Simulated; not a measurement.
# The network of 33Al₂O₃–33CaO–33SiO₂ (mol %) glass

A 33Al₂O₃–33CaO–33SiO₂ (mol %) glass at 2.90 g/cm³. The cell comes from a melt at 4500 K, run with the pair potential of Pedone and co-workers (2006) and cooled to 300 K at 20 K/ps; the structure is a snapshot at 300 K. The density is an input, not a result.

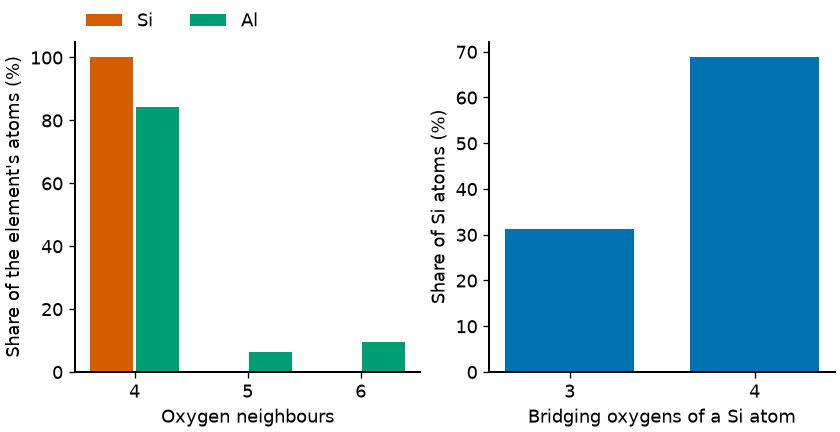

All 16 Si atoms have four oxygen neighbours. Of the 32 Al atoms 27 have four oxygen neighbours, 3 have six and 2 have five. Bonds to Ca aren't counted here. An oxygen bridges where it is bound to two or more Si or Al atoms: 84 of the 96 oxygens do, 12 hang on one such atom. On average a Si atom has 3.69 bridging oxygens. Of the 117 pairs of neighbouring units (each a Si or Al atom with its oxygens), 110 share a corner, 6 an edge and 1 a face. Real glass of this kind has fewer aluminium atoms without exactly four oxygens; some of these come from the fast quench.

Unless a measurement is named, the values are calculated.

Cost of the run (SCF, PBE, CaAl2SiO6, 160 atoms, k-mesh 1×1×1, cutoff 420 eV): 37 s of wall time on 4 threads of Arm Neoverse V1, shared host.
